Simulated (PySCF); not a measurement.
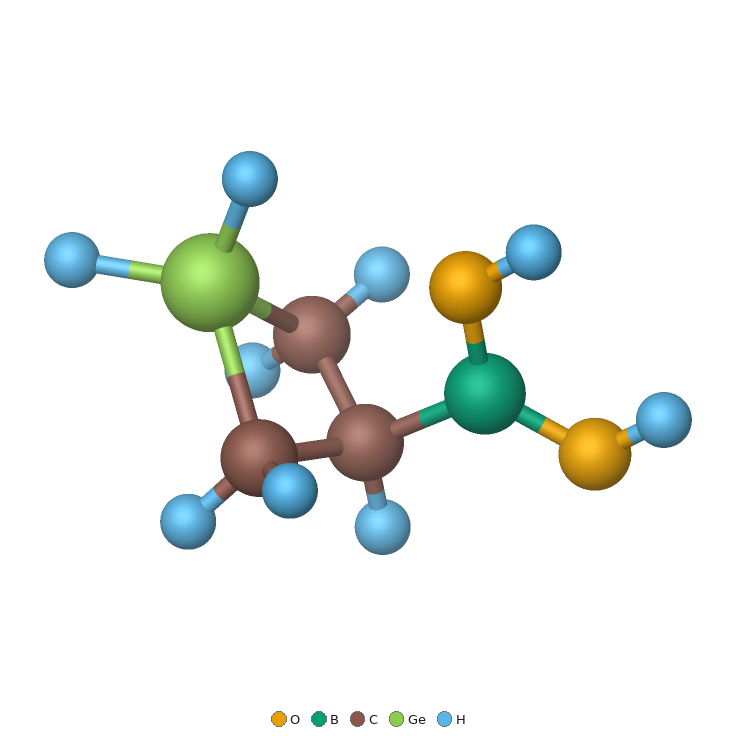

The computed structure is the end point of a GFN2-xTB optimisation. No frequency run is at hand to confirm it as a minimum.

What is the molecular formula?

C3H9BGeO2, 16 atoms: 3 carbon, 9 hydrogen, 1 boron, 1 germanium and 2 oxygen.

Count the bonded pairs by element.

5 C–H, 2 B–O, 2 C–C, 2 C–Ge, 2 O–H, 2 Ge–H, 1 C–B.

Write the SMILES.

OB(O)C1[CH2][GeH2][CH2]1

More results for the same structure follow; atom numbers are the same in all pictures, views and colours differ.

Electronic properties

No frequency run is at hand to confirm it as a minimum. Properties computed with PBE0/pcSseg-1, gas phase (PySCF 2.14.0).

What does the calculation give?

- dipole moment: 3.23 D
- HOMO energy (Kohn–Sham orbital): −7.55 eV
- LUMO energy (Kohn–Sham orbital): 0.54 eV
- HOMO–LUMO gap: 8.09 eV

Ring current

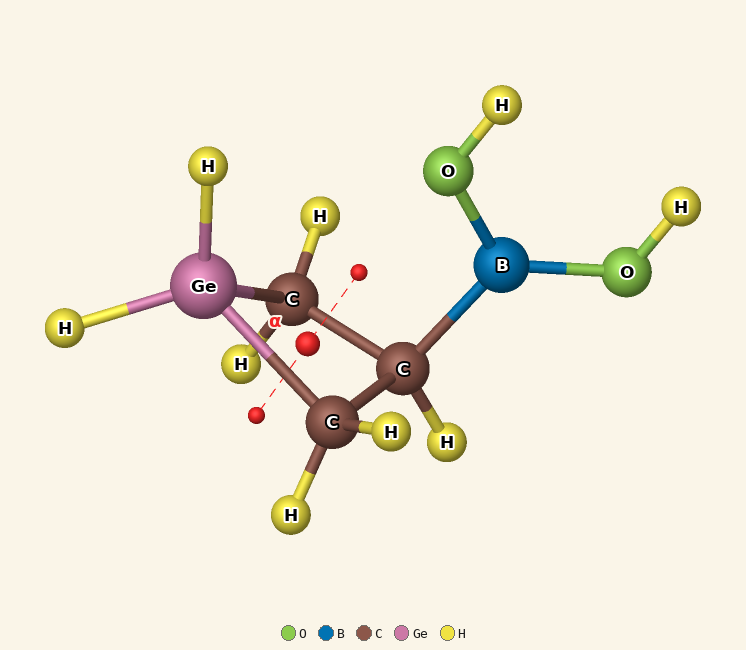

The small points mark where nucleus-independent chemical shifts (NICS) were computed: at the centre of each lettered ring and 1 Å above and below it. No frequency run is at hand to confirm it as a minimum. Level of theory: GIAO PBE0/pcSseg-1 NMR shielding, non-relativistic, gas phase (PySCF 2.14.0).

Give NICS(0), NICS(1) and the out-of-plane component NICS(1)zz for each ring (means of the two sides).

```csv
ring,members,NICS(0),NICS(1),NICS(1)zz
α,C3Ge,−0.1,−0.6,0.7
```

Values in ppm.

NMR shielding

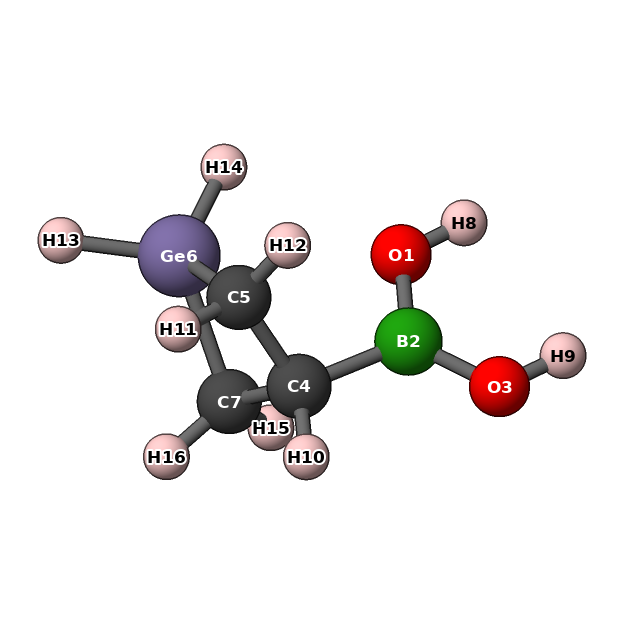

No frequency run is at hand to confirm it as a minimum. Properties computed with GIAO PBE0/pcSseg-1 NMR shielding, non-relativistic, gas phase (PySCF 2.14.0). Principal shieldings σ11 ≤ σ22 ≤ σ33, span Ω = σ33 − σ11, skew κ = 3(σiso − σ22)/Ω.

Give the shielding tensors of the B atoms.

```tsv
atom	σ11	σ22	σ33	σiso	Ω	κ
B2	50.0	69.4	90.5	69.9	40.5	0.04
```

Shieldings and span in ppm.

The geometry is semi-empirical. Around B, Ge such bond lengths and angles can be off by a tenth of an ångström or more and by several degrees, and values that hang on the shape move with them.

The PBE0/pcSseg-1 NMR shielding run behind this (16 atoms in its input) needed 29 s (wall time) on one thread (processor not recorded).
